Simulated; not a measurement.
SnH4O2Cl2: several calculations on one system

Part 1: Relaxation

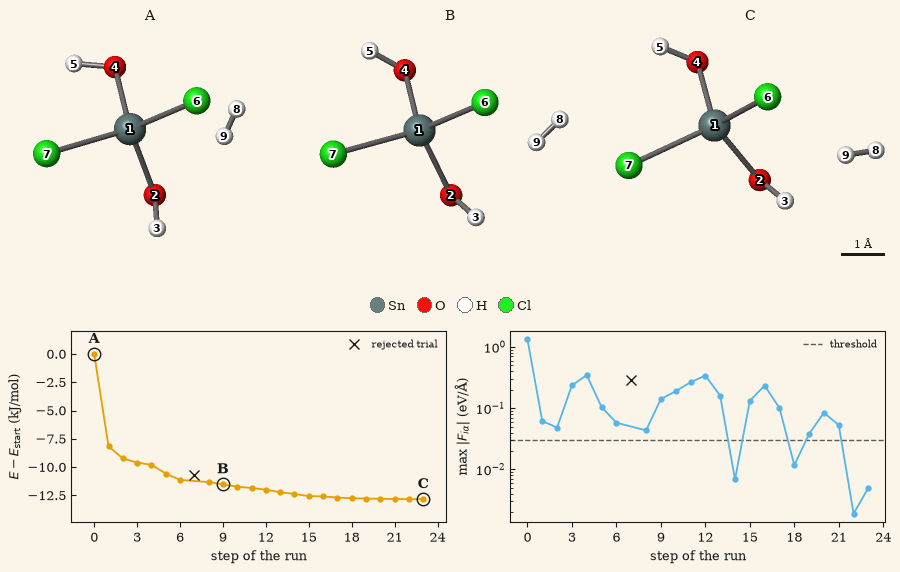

Frames of a relaxation of SnH4O2Cl2, marked on the history of the run. A ball-and-stick model, seen at a tilt.

The run was meant to prepare an end point of a later path (reaction) calculation, from a guessed geometry; whether the relaxed structure still is that end point isn't judged here.

Level of theory: RKS PBE/def2-SVP. Settings: no spin polarisation; force threshold 0.03 eV/Å; at most 50 steps.

Describe the path.

Answer. H8 moves most after the best rigid fit: 1.68 Å. By element the largest moves are H 1.68 Å, Cl 0.83 Å, O 0.49 Å, Sn 0.42 Å. Some distances before and after: H8–H9 0.723 → 0.770 Å, Sn1–O2 1.974 → 1.990 Å, Sn1–Cl6 2.345 → 2.359 Å, Sn1–Cl7 2.365 → 2.359 Å. Bond angles that change, for instance: O2–Sn1–Cl6 113.0° → 109.1°, O2–Sn1–Cl7 108.6° → 112.0°, O4–Sn1–Cl6 110.4° → 112.7°. Among other motions, groups turn about Sn1–O4 by about 40°, Sn1–O2 by about 40°. The energy falls by 12.8 kJ/mol in 22 accepted moves (23 points after the start). The largest force component goes from 1.3 to 0.0051 eV/Å. The line search rejected the trial step at point 7 of the run, counted from 0. The forces were under the threshold at step 14 (counted from 0), but the run went on from there. Cost: 23 s on 4 threads of Arm Neoverse V2, on a shared host, peak memory 0.17 GiB. From step 0 to 9: H8 moves most (0.74 Å), energy −11.5 kJ/mol. From step 9 to 23: H8 moves most (0.97 Å), energy −1.31 kJ/mol.

Limits of the set-up: the start holds two separate molecules, 2.2 Å apart at their closest, whose relative position is a soft coordinate and is computed without a dispersion correction.

Part 2: Relaxation

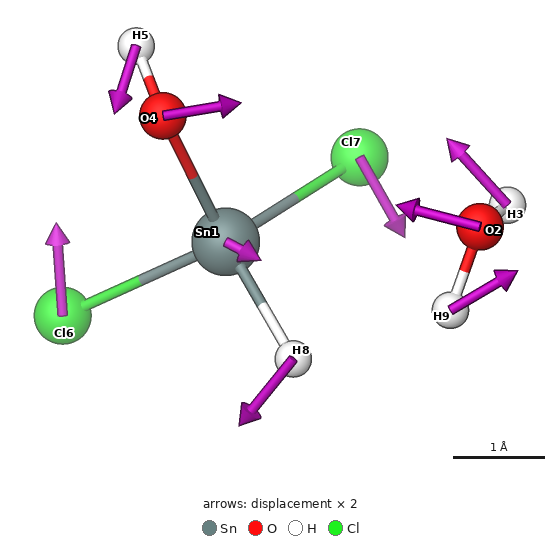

A relaxation of SnH$_{4}$O$_{2}$Cl$_{2}$. The starting structure is drawn; purple arrows show the displacements, 2 times their true length. The two geometries are superimposed by the best rigid fit.

The picture is a ball-and-stick view, seen at a tilt.

The run was meant to prepare an end point of a later path (reaction) calculation, from a guessed geometry; whether the relaxed structure still is that end point isn't judged here.

Computed with RKS PBE/def2-SVP. (no spin polarisation; force threshold 0.03 eV/Å; at most 50 steps)

Q: Describe the change and its energy.

A: The atom that moves furthest after the best rigid fit is Cl6 (0.54 Å). By element the largest moves are Cl 0.54 Å, H 0.51 Å, O 0.50 Å, Sn 0.23 Å. Among the contacts that change: Sn1–O2 3.153 → 2.510 Å, Sn1–Cl6 2.366 → 2.394 Å, Sn1–Cl7 2.379 → 2.404 Å, Sn1–H8 1.734 → 1.719 Å. Among the angles between lasting bonds that change: O4–Sn1–H8 111.8° → 122.6°, O4–Sn1–Cl6 108.1° → 99.0°, Cl6–Sn1–H8 110.0° → 104.1°. Among other motions, groups turn about Sn1–O4 by about 60°. After 12 accepted moves (13 points after the start) the energy has fallen by 7.75 kcal/mol. The largest force component goes from 0.68 to 0.022 eV/Å. The line search rejected the trial step at point 8 of the run, counted from 0. Cost: 15 s on 4 threads of Arm Neoverse V2 (shared host), peak memory 0.17 GiB.

Part 3: Path

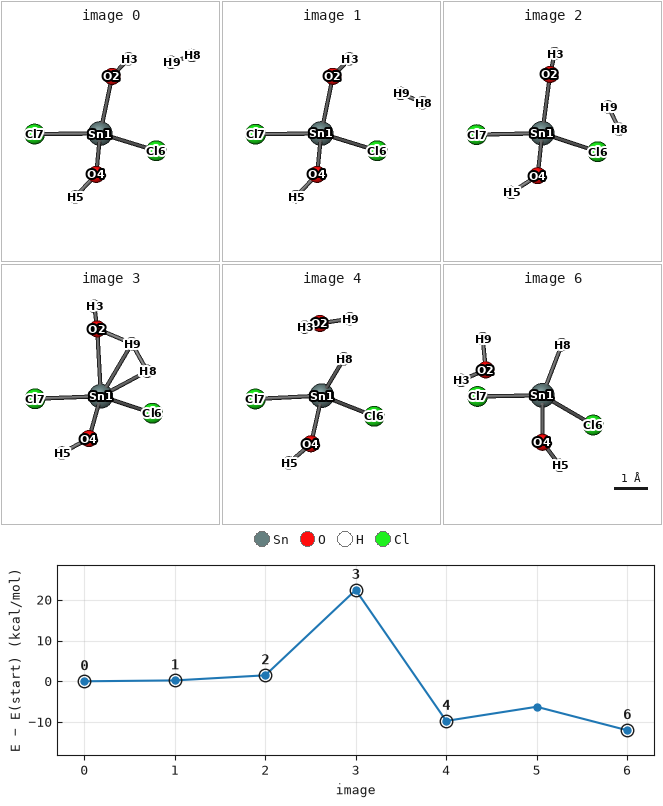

A search for the minimum-energy path of SnH4O2Cl2, made up at the start of SnH2O2Cl2 and H2 by the nudged elastic band. Images are numbered from 0 (start) to 6 (end). The picture is a ball-and-stick view, seen from a free direction.

Theory: RKS PBE/def2-SVP. Settings: 5 movable images; climbing image; force threshold 0.05 eV/Å; iteration limit 60; starting path through a guess of the saddle point.

### What happens along the path, and what is the barrier?

The highest point, image 3, lies 22.4 kcal/mol above the start and 34.4 kcal/mol above the end; the end is at −12.0 kcal/mol relative to the start. The profile has 2 maxima (images 3, 5) with a dip at image 4 (−9.7 kcal/mol), so the process runs in steps. The path has more than one stage, and so few images may leave a stage unresolved. Breaking: H8–H9 (0.77 → 1.01 at the top → 2.76 Å). Forming: O2–H9 (2.46 → 1.28 at the top → 0.98 Å), Sn1–H8 (4.66 → 2.04 at the top → 1.72 Å). The band converged in 24 iterations. The largest component of the band force went from 13 to 0.041 eV/Å. The climbing image converged on the top of the path. Its vibrational analysis gives one imaginary mode (1201i cm⁻¹), as a transition state must have.

Limits of the set-up: the start holds two separate molecules, 2.5 Å apart at their closest, whose relative position is a soft coordinate and is computed without a dispersion correction.
